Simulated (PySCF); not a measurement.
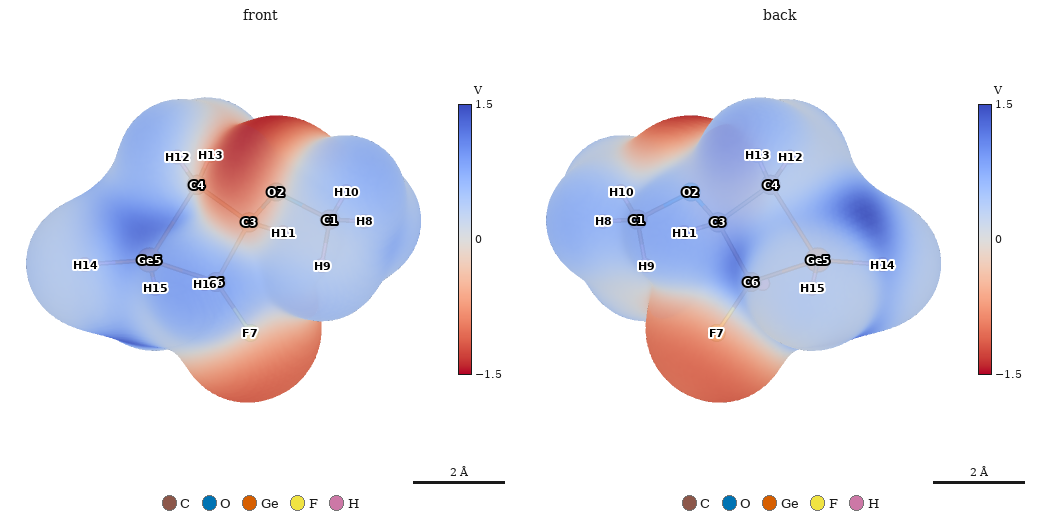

The picture shows: C4H9FGeO. The molecular electrostatic potential painted on the density surface at 0.002 e/bohr³, seen from the front and from behind; red is negative and blue positive.

Geometry: GFN2-xTB.

Computed with CAM-B3LYP/def2-SVPD, SCF density, gas phase in PySCF.

The calculation's input:

```
{"job": {"kind": "uv", "xc": "CAM-B3LYP", "basis": "def2-SVPD", "nstates": 8, "ntriplets": 3}, "charge": 0, "multiplicity": 1}
C     -2.426588     0.069930     0.257507
O     -1.249221     0.839894     0.290768
C     -0.077818     0.078149     0.421606
C      1.142069     0.984178     0.665014
Ge     2.263368    -0.203604    -0.460254
C      0.363060    -0.683304    -0.847254
F      0.000159    -2.014059    -0.836638
H     -2.543009    -0.511702     1.180296
H     -2.435937    -0.619694    -0.593431
H     -3.251552     0.773066     0.163261
H     -0.191727    -0.654814     1.234446
H      0.963089     1.949156     0.193212
H      1.363184     1.150455     1.715575
H      3.117550     0.371585    -1.559500
H      3.026302    -1.279026     0.258553
H     -0.070527    -0.241266    -1.747751
```

Command:

```sh
OMP_NUM_THREADS=1 python probes_run.py task.json out
```

Where is the surface potential most negative and most positive?

The most negative region (about −1.4 V) lies over O2, the most positive (about +1.4 V) over Ge5. O2 is a likely acceptor of a hydrogen bond.

How polar is the molecule by this calculation?

Its dipole moment is 0.84 D.

Timing: the TDDFT CAM-B3LYP/def2-SVPD run behind this (16 atoms in its input) took 3.2 min on one thread of Intel Xeon at 2.5 GHz, with a peak memory of 1 GiB. The host was shared with other jobs.
